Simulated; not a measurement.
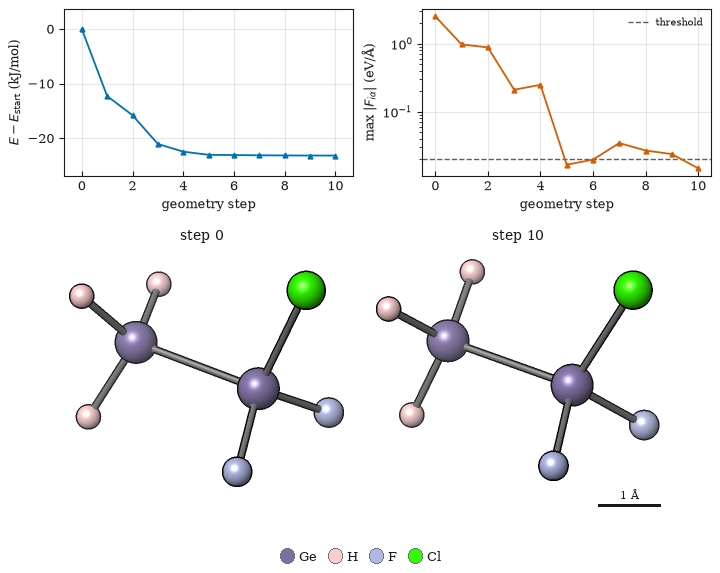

First and last geometry of a relaxation of Ge2H3ClF2, with the history of the run. A ball-and-stick model, seen at a tilt.

The run prepares the start of a later molecular dynamics calculation, from a guessed geometry.

These are results of an electronic-structure code, RKS PBE/def2-SVP, not measurements. Set-up: no spin polarisation; force threshold 0.02 eV/Å; at most 40 steps.

**Read the history and describe the run.**

It converged. Over 10 geometry steps the energy falls by 23.2 kJ/mol. Largest force component: 2.5 eV/Å at the start, 0.015 eV/Å at the end. The forces were under the threshold at step 5 (counted from 0), but the run went on from there. The largest moves after the best rigid fit, 0.26 Å, are those of H atoms. By element the largest moves are H 0.26 Å, Cl 0.25 Å, F 0.22 Å, Ge 0.08 Å. Some distances before and after: F–Ge 1.680 → 1.751 Å, Cl–Ge 2.218 → 2.164 Å, Ge–Ge 2.400 → 2.437 Å, Ge–H 1.550 → 1.545 Å. Among the angles between lasting bonds that change: F–Ge–F 109.5° → 104.0°, Ge–Ge–Cl 109.5° → 114.4°, F–Ge–Cl 109.5° → 106.9°.

The PBE/def2-SVP relaxation behind this (8 atoms in its input) took 15 s of wall time on 4 threads of Intel Xeon Platinum 8259CL (Skylake/Cascade Lake), with a peak memory of 0.22 GiB. The host was shared, and the program was a development build.
